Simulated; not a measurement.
# How many bands does the GW gap of Al5InSb5As (zincblende [001] superlattice) need?

How do accuracy and time trade against each other in G0W0 on Al5InSb5As (zincblende [001] superlattice)?

Method: G0W0 on PBEsol, plane waves, PAW; PAW set soft_1.

## Step 1: The starting structure

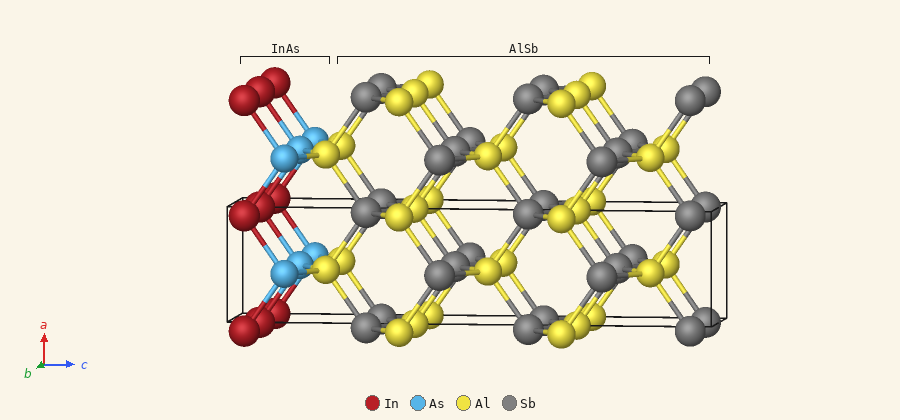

The starting structure, seen from the side, with the c axis across the page (indium red, arsenic blue, aluminium yellow, antimony grey). 2×2×1 cells are drawn. Some periodic images of atoms are drawn too.

The cell holds 12 atoms: 1 In, 1 As, 5 Al and 5 Sb. Cell: a = 4.352 Å, b = 4.340 Å, c = 18.379 Å, α = 90.0°, β = 90.0°, γ = 90.0°. It derives from InAs. Regions: InAs, 2 atoms (1 In and 1 As); AlSb, 10 atoms (5 Al and 5 Sb). The structure's axis is c.

The structure was relaxed with PBEsol. The runs that relaxed it are not among those shown. Spin-orbit coupling is left out unless a step names it.

## Step 2: 366 empty bands, screening to 60 eV

G0W0 replaces the xc potential by the self-energy, built once from these orbitals. Only a window of levels is corrected, while the sums run over the empty bands that the input names. This step takes PAW set soft_1 files.

File input.yaml:

```yaml
crystal:
  lattice:
    - [4.352056183, 0.0, 0.0]
    - [0.0, 4.3397031187, 0.0]
    - [0.0, 0.0, 18.3785229519]
  atoms:
    - { symbol: In, position: [0.0, 0.0, 0.0503056873] }
    - { symbol: As, position: [0.5, 0.0, 0.1330910919] }
    - { symbol: Al, position: [0.5, 0.5, 0.203029881] }
    - { symbol: Sb, position: [0.0, 0.5, 0.2861740372] }
    - { symbol: Al, position: [0.0, 0.0, 0.369987771] }
    - { symbol: Sb, position: [0.5, 0.0, 0.4536652092] }
    - { symbol: Al, position: [0.5, 0.5, 0.5376318396] }
    - { symbol: Sb, position: [0.0, 0.5, 0.6212520614] }
    - { symbol: Al, position: [0.0, 0.0, 0.7052710812] }
    - { symbol: Sb, position: [0.5, 0.0, 0.7889160598] }
    - { symbol: Al, position: [0.5, 0.5, 0.8730585887] }
    - { symbol: Sb, position: [0.0, 0.5, 0.9556344932] }
kpoints:
  mp_grid: { grid: [4, 4, 2] }
hamiltonian:
  xc: pbesol
  pseudopotentials: { kind: paw, paw: { folder: soft_1 }, xc_functional: pbe }
scf:
  occupations: { method: fixed }
gw:
  n_empty_bands: 366
  ecut_chi: 60
  qp_bands: [v4, c4]
  qp_kpoints: band_edges
  screening: { model: contour_deformation }
```

Run with:

```bash
$ dft run input.yaml --threads 3 --pin off --max-ram 92160MiB --backend cuda --events-out ev --progress --plain --runs-dir out --devices 1 --max-vram 13GiB
```

Numbers of over 12 decimals in the logs are rounded to 6 here.

Output:

```text
GPUs: using 1 of 1 available (devices: 1).
Engine: dft, x86_64-unknown-linux-gnu
Pseudopotentials: kind: paw
Pseudopotential: In, paw, valence charge 13, recommended cutoff 420 eV (normal), soft_1/In.paw
Pseudopotential: As, paw, valence charge 15, recommended cutoff 420 eV (normal), soft_1/As.paw
Pseudopotential: Al, paw, valence charge 3, recommended cutoff 420 eV (normal), soft_1/Al.paw
Pseudopotential: Sb, paw, valence charge 15, recommended cutoff 420 eV (normal), soft_1/Sb.paw
Functional definition: PBEsol
  exchange = pbesol_x
  correlation = pbesol_c
device memory: the entry about to start is reckoned to put 4.6 GiB on a device that reports 48.1 GiB free (of which the cap on the GPU budget leaves the run 13.0 GiB)
GPU FFT provider: cuFFT
GPU libraries: cuBLAS 13.8.2, cuFFT 12.4.0, cuSOLVER 12.3.4
Crystal: 12 atoms, lattice volume = 347.108 Å³
Basis set: ecut = 420 eV, 6789 PW (Γ)
Bands: 71, of which v1, the nominal top of the filled ones, is band 59 counted from 1 (58 counted from 0)
Symmetry: 4 space group operations
Space group: Pmm2 (ITA 25), of the structure as read, at distance tolerance 7.0e-5 Å
k-points: 18 of 32
Non-local potential: In, projectors of the file, l = 0: 2, l = 1: 2, l = 2: 2, l = 3: 1
Non-local potential: As, projectors of the file, l = 0: 2, l = 1: 2, l = 2: 3, l = 3: 1
Non-local potential: Al, projectors of the file, l = 0: 2, l = 1: 2, l = 2: 1
Non-local potential: Sb, projectors of the file, l = 0: 2, l = 1: 2, l = 2: 2, l = 3: 1
PAW form: soft (Blöchl's): semilocal exchange-correlation on the pseudo side does not see the compensation charge
PAW frozen core: In, regenerated for the run's functional, and the local potential with it (the file was generated under x = pbe(κ = 0.804, μ = 0.219515), c = pbe(β = 0.066725))
PAW frozen core: As, regenerated for the run's functional, and the local potential with it (the file was generated under x = pbe(κ = 0.804, μ = 0.219515), c = pbe(β = 0.066725))
PAW frozen core: Al, regenerated for the run's functional, and the local potential with it (the file was generated under x = pbe(κ = 0.804, μ = 0.219515), c = pbe(β = 0.066725))
PAW frozen core: Sb, regenerated for the run's functional, and the local potential with it (the file was generated under x = pbe(κ = 0.804, μ = 0.219515), c = pbe(β = 0.066725))
PAW one-centre angular grid: In, 590 points (default); XC on 64 Gauss nodes
PAW one-centre angular grid: As, 590 points (default); XC on 64 Gauss nodes
PAW one-centre angular grid: Al, 110 points (default); XC on 64 Gauss nodes
PAW one-centre angular grid: Sb, 590 points (default); XC on 64 Gauss nodes
Initial density: superposition of atomic densities (chi_scale 0.1, normalization cell, long waves kept (reshape's long-wave potential 0.26 eV rms))
Initial wavefunctions: pseudopotential atomic-orbital guess
GPU buffer pool allocated for 112500 grid points (all kernels)
GPU transforms: local potential and band sums: pruned to the plane-wave sphere, on 30×30×125
Functional: x = pbesol(κ = 0.804, μ = 0.123457), c = pbesol(β = 0.046)
SCF iter   1: F=—  HF=-45004.096500 eV  |F-HF|=—  |Δ(HF+E_count)|=         —  Δρ=2.81e-2  dr2=3.40e0  ethr=3.10e-3  ⟨swp⟩=5.0  Hψ=4321  notcnv=0  defer=142
preconditioner: auto → Resta (q_TF=auto, 2.279 Å⁻¹)  ε∞=3.8  [insulator: Δε(μ)=1.037 eV  Ē_g=9.122 eV  n_scr=76 (ndim 8)  ℏωp=15.2 eV  f_vac=0.000  ε∞_Penn≈3.8]
SCF iter   2: F=—  HF=-45003.656050 eV  |F-HF|=—  |Δ(HF+E_count)|=   4.40e-1  Δρ=1.67e-2  dr2=1.02e0  ethr=2.88e-3  ⟨swp⟩=2.3  Hψ=1549  notcnv=0  defer=158
SCF iter   3: F=—  HF=-45003.499172 eV  |F-HF|=—  |Δ(HF+E_count)|=   1.57e-1  Δρ=4.81e-3  dr2=5.68e-1  ethr=8.67e-4  ⟨swp⟩=3.1  Hψ=1479  notcnv=0  defer=172
SCF iter   4: F=—  HF=-45003.438917 eV  |F-HF|=—  |Δ(HF+E_count)|=   6.03e-2  Δρ=1.12e-3  dr2=8.21e-3  ethr=4.81e-4  ⟨swp⟩=2.6  Hψ=1509  notcnv=0  defer=170
SCF iter   5: F=—  HF=-45003.443800 eV  |F-HF|=—  |Δ(HF+E_count)|=   4.88e-3  Δρ=4.20e-4  dr2=1.03e-3  ethr=6.96e-6  ⟨swp⟩=2.7  Hψ=2376  notcnv=0  defer=180
SCF iter   6: F=—  HF=-45003.444566 eV  |F-HF|=—  |Δ(HF+E_count)|=   7.65e-4  Δρ=1.10e-4  dr2=1.84e-4  ethr=8.77e-7  ⟨swp⟩=2.0  Hψ=2275  notcnv=0  defer=180
SCF iter   7: F=—  HF=-45003.444545 eV  |F-HF|=—  |Δ(HF+E_count)|=   2.02e-5  Δρ=4.85e-5  dr2=2.37e-5  ethr=1.56e-7  ⟨swp⟩=2.0  Hψ=2237  notcnv=0  defer=138
SCF iter   8: F=—  HF=-45003.444553 eV  |F-HF|=—  |Δ(HF+E_count)|=   7.54e-6  Δρ=1.69e-5  dr2=4.09e-6  ethr=2.01e-8  ⟨swp⟩=2.0  Hψ=1544  notcnv=0  defer=112
SCF iter   9: F=—  HF=-45003.444554 eV  |F-HF|=—  |Δ(HF+E_count)|=   7.56e-7  Δρ=6.60e-6  dr2=4.51e-7  ethr=3.47e-9  ⟨swp⟩=2.0  Hψ=2238  notcnv=0  defer=112
SCF iter  10: F=-45003.444554 eV  HF=-45003.444554 eV  |F-HF|=2.50e-8  |Δ(HF+E_count)|=   1.21e-7  Δρ=2.29e-6  dr2=3.35e-8  ethr=8.47e-11  ⟨swp⟩=12.6  Hψ=5720  notcnv=0
SCF 1 converged in 10 iterations: F = -45003.444554 eV  dr2 = 3.35e-8
  greatest PAW one-centre occupation: 0.999 electrons in one spin orbital (limit 2), on the As atom at site 1 (counted from 0), in its partial waves of l = 2
device memory: the entry about to start is reckoned to put 5.6 GiB (of the 5.8 GiB reckoned in all, the device holds 0.2 GiB already) on a device that reports 52.7 GiB free (of which the cap on the GPU budget leaves the run 12.8 GiB)
NSCF: frozen V_eff on 18 k-points
the band table was solved once the SCF had ended and its energy, with any forces and stress, was formed, with the checks that follow a solve (5100 applications of the Hamiltonian). They found nothing against the state; the energy, forces and stress were not computed again (output.eigenvalues in the input reference)
device memory: the entry about to start is reckoned to put 7.4 GiB on a device that reports 52.8 GiB free (of which the cap on the GPU budget leaves the run 13.0 GiB)
NSCF: frozen V_eff on 18 k-points
G₀W₀ screening: q 1/18
[... further progress lines ...]
SCF converged after 10 iterations
Free energy (F): -45003.444554 eV
Harris-Foulkes:  -45003.444554 eV  (|F-HF|=2.50e-8)
Internal energy: -45003.444554 eV  (E = F + TS)
E sigma→0 (E₀):  -45003.444554 eV
Fermi energy:    6.459082 eV
--- Per-component energies (eV) ---
  E_band       = -1360.736435
  E_kinetic    = 1247.873109
  E_local      = -14327.038459  (includes V_loc(G=0)·N_el)
  E_nonlocal   = 1954.157436
  E_hartree    = 6372.323269
  E_xc         = -881.946958
  E_vxc        = -754.962045  (∫ρ·V_xc dr)
  E_paw        = -30749.254339  (= ΣΔE_a)
  E_vpaw       = -2225.408670  (= ΣTr[D̂ρ^β])
  E_aug_tail   = 0.000773  (compensation charges beyond the density's cutoff)
  E_ewald      = -8622.516690
  E_core_change = 2.957304  (= ΣΔE_core)
  E_smearing   = -0.000000  (= −TS)
  E_closure    = -0.000000  (closes the sum)
  Σ components = -45003.444554   (vs F -45003.444554, Δ=0.00e0)
--- Band table (eV; the first three rows and the last of 18) ---
  k-point 0: bands = [... 55 lower, 5.7572, 6.2922, 6.3593, 6.4591, 7.2750, 7.5771, 7.6641, 7.7797, ... 8 higher]
  k-point 1: bands = [... 55 lower, 6.0345, 6.0536, 6.1169, 6.3088, 7.4161, 7.5396, 7.8706, 7.9765, ... 8 higher]
  k-point 2: bands = [... 55 lower, 5.6588, 5.6679, 5.7621, 6.1473, 7.7402, 8.0352, 8.2114, 8.3871, ... 8 higher]
  k-point 17: bands = [... 55 lower, 3.9835, 3.9900, 4.0213, 4.0853, 7.9479, 7.9622, 7.9695, 8.0624, ... 8 higher]
--- G₀W₀: contour deformation, 7 samples at zero and on the imaginary axis and 1 off it, 32 q-points, 366 empty bands' worth ---
  eigenvalues of the whole cell's RPA ε∞ on this k-mesh (on a slab, of 1 + 4πα/V) = 13.8138, 17.9713, 18.5741; static W/v taken at q = 0 is 0.050534
  gw.qp_kpoints: band_edges: 12 of 18 stored k-points solved, in 1 pass; an edge of the gap read off the rows below is read off those points alone
    valence top: of the k-points left out ik 8 came nearest to being solved in a further pass, in band 59 (counted from 1, as in the quasiparticle table): it holds the edge there only if its correction is more favourable than any solved in that band by at least 0.976 eV; those differ by 0.153 eV
    conduction bottom: of the k-points left out ik 11 came nearest to being solved in a further pass, in band 60 (counted from 1, as in the quasiparticle table): it holds the edge there only if its correction is more favourable than any solved in that band by at least 0.602 eV; those differ by 0.260 eV
    ik  band        ε_KS         Σx   Σc(E_QP)       V_xc       Z   E_QP_lin       E_QP  E_QP is
     0    56      5.7572   -14.2247     1.3398   -12.7022  0.7548     5.5738     5.5745  root
     0    57      6.2922   -14.1455     0.8021   -13.2533  0.7661     6.2019     6.2021  root
     0    58      6.3593   -14.7790     1.1650   -13.4854  0.7630     6.2304     6.2307  root
     0    59      6.4591   -14.7009     1.1149   -13.4690  0.7642     6.3419     6.3421  root
     0    60      7.2750    -8.6264    -3.2440   -12.2910  0.7710     7.6992     7.6955  root
     0    61      7.5771    -6.5606    -3.5057   -10.3506  0.7715     7.8630     7.8614  root
     0    62      7.6641    -6.1798    -3.5463    -9.9687  0.7695     7.9079     7.9067  root
     0    63      7.7797    -6.4873    -3.4949   -10.2340  0.7697     8.0328     8.0315  root
     1    56      6.0345   -14.4542     1.2566   -13.0334  0.7584     5.8698     5.8703  root
     1    57      6.0536   -14.6961     1.2619   -13.2860  0.7581     5.9049     5.9053  root
     1    58      6.1169   -14.4071     1.2036   -13.0488  0.7607     5.9617     5.9622  root
     1    59      6.3088   -14.4885     1.1285   -13.2346  0.7625     6.1830     6.1833  root
     1    60      7.4161    -6.2581    -3.4474    -9.9323  0.7698     7.6440     7.6430  root
     1    61      7.5396    -6.2166    -3.4471    -9.8857  0.7720     7.7626     7.7616  root
     1    62      7.8706    -6.4642    -3.5416   -10.2673  0.7667     8.1336     8.1321  root
     1    63      7.9765    -7.1174    -3.4796   -10.8942  0.7675     8.2755     8.2736  root
     2    56      5.6588   -14.4293     1.4284   -12.8055  0.7537     5.4625     5.4633  root
     2    57      5.6679   -14.3254     1.1490   -13.0248  0.7578     5.5158     5.5162  root
     2    58      5.7621   -14.1637     1.0899   -12.9289  0.7596     5.6169     5.6173  root
     2    59      6.1473   -14.7777     1.2674   -13.3605  0.7598     5.9971     5.9975  root
     2    60      7.7402    -8.8029    -3.2784   -12.5042  0.7702     8.1669     8.1631  root
     2    61      8.0352    -6.1447    -3.6151   -10.0149  0.7685     8.2917     8.2902  root
     2    62      8.2114    -8.1464    -3.5161   -12.0797  0.7664     8.6327     8.6286  root
     2    63      8.3871    -6.3244    -3.6996   -10.2995  0.7638     8.6646     8.6627  root
[...]
17    56      3.9835   -13.9667     1.9575   -11.7126  0.7279     3.6841     3.6868  root
    17    57      3.9900   -13.7611     1.9027   -11.5693  0.7286     3.6981     3.7009  root
    17    58      4.0213   -13.8076     1.9076   -11.6140  0.7277     3.7326     3.7353  root
    17    59      4.0853   -13.8632     1.8249   -11.7720  0.7326     3.8168     3.8190  root
    17    60      7.9479    -5.6660    -3.5317    -9.3934  0.7716     8.1444     8.1436  root
    17    61      7.9622    -5.7584    -3.5284    -9.4847  0.7718     8.1610     8.1602  root
    17    62      7.9695    -6.0159    -3.5032    -9.7277  0.7733     8.1791     8.1781  root
    17    63      8.0624    -7.4849    -3.4149   -11.2140  0.7701     8.3788     8.3766  root
```

Elapsed: 65 s, on 1 × NVIDIA H100 80GB HBM3 (shared by 6 runs) with 3 threads of AMD EPYC 7R13 (Zen 3), shared host; peak memory 2.5 GiB; 1.9 min of CPU time.

Reading the cycles: dr2 is the Hartree energy of the density residual (eV), the measure of convergence; HF is the Harris–Foulkes estimate of the energy, which meets the free energy F at convergence.

This step gave:

* bands summed: 425
* RPA ε∞ on this mesh (eigenvalues): 13.81, 17.97, 18.57
* plane waves in the screening matrix: 347
* q-points in the mesh: 32
* G0W0 gap on the mesh: 1.301 eV
* k of the valence top: 0, 0, 0
* k of the conduction bottom: 0, 0, -0.5
* starting gap on the mesh: 0.8159 eV
* Z at the valence top: 0.7642
* Z at the conduction bottom: 0.7698
* least direct G0W0 gap on the computed points: 1.353 eV

The gap on the mesh goes from 0.82 eV to 1.30 eV, a correction of +0.48 eV, though a band edge has moved to another state.

## Step 3: 1447 empty bands, screening to 150 eV

Bands and screening cutoff are moved together, since each hides the error of the other.

Edit input.yaml of step 2 so:

```diff
@@ -26,4 +26,4 @@
 gw:
-  n_empty_bands: 366
-  ecut_chi: 60
+  n_empty_bands: 1447
+  ecut_chi: 150.0
   qp_bands: [v4, c4]
```

Output:

```text
GPUs: using 1 of 1 available (devices: 1).
[...]
GPU FFT provider: cuFFT
GPU libraries: cuBLAS 13.8.2, cuFFT 12.4.0, cuSOLVER 12.3.4
Crystal: 12 atoms, lattice volume = 347.108 Å³
Basis set: ecut = 420 eV, 6789 PW (Γ)
Bands: 71, of which v1, the nominal top of the filled ones, is band 59 counted from 1 (58 counted from 0)
[... 1 set-up line as in the run before ...]
[...]
k-points: 18 of 32
[...]
GPU buffer pool allocated for 112500 grid points (all kernels)
[...]
SCF iter   1: F=—  HF=-45004.096500 eV  |F-HF|=—  |Δ(HF+E_count)|=         —  Δρ=2.81e-2  dr2=3.40e0  ethr=3.10e-3  ⟨swp⟩=5.0  Hψ=4321  notcnv=0  defer=142
[...]
SCF iter  10: F=-45003.444554 eV  HF=-45003.444554 eV  |F-HF|=2.50e-8  |Δ(HF+E_count)|=   1.21e-7  Δρ=2.29e-6  dr2=3.35e-8  ethr=8.47e-11  ⟨swp⟩=12.6  Hψ=5720  notcnv=0
SCF 1 converged in 10 iterations: F = -45003.444554 eV  dr2 = 3.35e-8
[...]
NSCF: frozen V_eff on 18 k-points
[...]
G₀W₀ screening: q 1/18
[... further progress lines ...]
SCF converged after 10 iterations
Free energy (F): -45003.444554 eV
[...]
Internal energy: -45003.444554 eV  (E = F + TS)
E sigma→0 (E₀):  -45003.444554 eV
Fermi energy:    6.459082 eV
[...]
--- Band table (eV; the first three rows and the last of 18) ---
  k-point 0: bands = [... 55 lower, 5.7572, 6.2922, 6.3593, 6.4591, 7.2750, 7.5771, 7.6641, 7.7797, ... 8 higher]
  k-point 1: bands = [... 55 lower, 6.0345, 6.0536, 6.1169, 6.3088, 7.4161, 7.5396, 7.8706, 7.9765, ... 8 higher]
  k-point 2: bands = [... 55 lower, 5.6588, 5.6679, 5.7621, 6.1473, 7.7402, 8.0352, 8.2114, 8.3871, ... 8 higher]
  k-point 17: bands = [... 55 lower, 3.9835, 3.9900, 4.0213, 4.0853, 7.9479, 7.9622, 7.9695, 8.0624, ... 8 higher]
[...]
0    56      5.7572   -14.2247     1.0036   -12.7022  0.7528     5.2310     5.2384  root
     0    57      6.2922   -14.1455     0.4183   -13.2533  0.7636     5.8138     5.8182  root
     0    58      6.3593   -14.7790     0.7742   -13.4854  0.7604     5.8335     5.8398  root
     0    59      6.4591   -14.7009     0.7260   -13.4690  0.7618     5.9473     5.9533  root
     0    60      7.2750    -8.6264    -3.5446   -12.2910  0.7695     7.3951     7.3949  root
     0    61      7.5771    -6.5606    -3.7256   -10.3506  0.7703     7.6416     7.6415  root
     0    62      7.6641    -6.1798    -3.7456    -9.9687  0.7684     7.7074     7.7074  root
     0    63      7.7797    -6.4873    -3.6898   -10.2340  0.7686     7.8366     7.8365  root
[...]
17    60      7.9479    -5.6660    -3.7160    -9.3934  0.7706     7.9593     7.9593  root
    17    61      7.9622    -5.7584    -3.7148    -9.4847  0.7708     7.9738     7.9738  root
    17    62      7.9695    -6.0159    -3.7039    -9.7277  0.7723     7.9774     7.9774  root
    17    63      8.0624    -7.4849    -3.6850   -11.2140  0.7685     8.1066     8.1065  root
```

The job ended after 5.4 min (1 × NVIDIA H100 80GB HBM3 (shared by 6 runs) with 3 threads; peak memory 9.9 GiB).

Numbers from this step:

- bands summed: 1506
- RPA ε∞ on this mesh (eigenvalues): 13.81, 17.96, 18.57
- plane waves in the screening matrix: 1457
- q-points in the mesh: 32
- G0W0 gap on the mesh: 1.437 eV
- k of the valence top: 0, 0, 0
- k of the conduction bottom: 0, -0.5, -0.5
- starting gap on the mesh: 0.8159 eV
- Z at the valence top: 0.7618
- Z at the conduction bottom: 0.7714
- least direct G0W0 gap on the computed points: 1.442 eV

Against the run with 4×4×2 mesh, 366 empty bands, screening to 60 eV, PAW set soft_1 files, the gap moves by +0.14 eV.

## Step 4: The runs together

Times are wall times on 1 × NVIDIA H100 80GB HBM3 (shared by 6 runs) with 3 threads of AMD EPYC 7R13 (Zen 3), shared host, good to a factor of about two.

| mesh | files | frequency | bands summed | cutoff (eV) | start (eV) | G0W0 (eV) | time | host memory (GiB) |
| --- | --- | --- | --- | --- | --- | --- | --- | --- |
| 4×4×2 | PAW set soft_1 | contour deformation | 425 | 60 | 0.816 | 1.301 | 65 s | 2.5 |
| 4×4×2 | PAW set soft_1 | contour deformation | 1506 | 150 | 0.816 | 1.437 | 5.4 min | 9.9 |

How the two edges are built up, in eV (the quasiparticle level is the starting level plus Σx plus Σc less Vxc):

| run | edge | start | Σx | Σc | Vxc | Z | QP |
| --- | --- | --- | --- | --- | --- | --- | --- |
| 425 bands | valence top | 6.46 | -14.70 | 1.11 | -13.47 | 0.76 | 6.34 |
| 425 bands | conduction bottom | 7.42 | -6.26 | -3.45 | -9.93 | 0.77 | 7.64 |
| 1506 bands | valence top | 6.46 | -14.70 | 0.73 | -13.47 | 0.76 | 5.95 |
| 1506 bands | conduction bottom | 7.28 | -8.80 | -3.54 | -12.44 | 0.77 | 7.39 |

 Where G0W0 reorders the edges (425 bands), the two states listed lie further apart at the start than the starting gap.

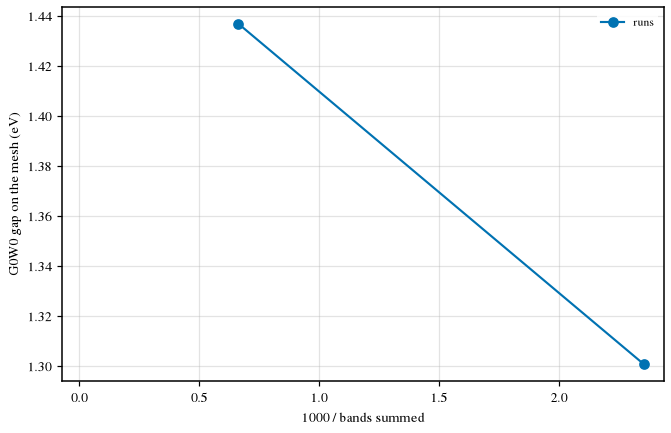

The gap against one over the number of bands.

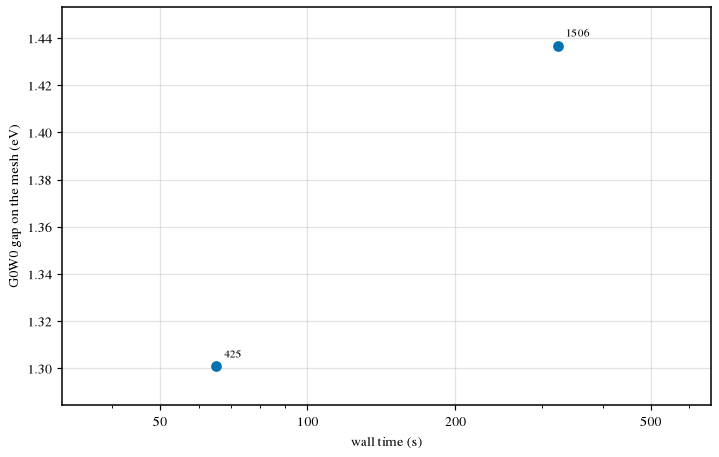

Result against wall time.

## Step 5: Summary of results

```yaml
425_bands_60_ev: 1.301 eV
1506_bands_150_ev: 1.437 eV
mesh_and_start: 4×4×2, PBEsol
```

From 425 to 1506 bands the gap moves by +0.14 eV while the time grows 5.0-fold. The states at the edges change along the series or lie close to crossing, so no limit is drawn from it. The 4×4×2 mesh is coarse for this cell (its supercell is 17 Å along the shortest edge). The RPA ε∞ on it, from the PBEsol start, is 13.81, 17.96 and 18.57; such meshes misread the long-range screening, most where the gap is narrow. The many-body steps are scalar-relativistic: spin-orbit coupling is not in them.

[Paths, hosts, dates, memory and timing lines, banners, echoed tables and standing remarks are left out of the program output.]

[Logs are printed without paths, hosts, clocks, repeated set-up lines and the standing remarks that a program may print on its own settings, such as how far it seeks lower states.]

[Runs of the session that timed out or met a known fault of the program may be left out.]

[Cells called generated may have been cut or substituted from an entry of the Crystallography Open Database or the Materials Project.]

[Hosts, paths, dates, database ids (printed as entryN), source tags and the programs' standing remarks are cut or masked in the printed files.]
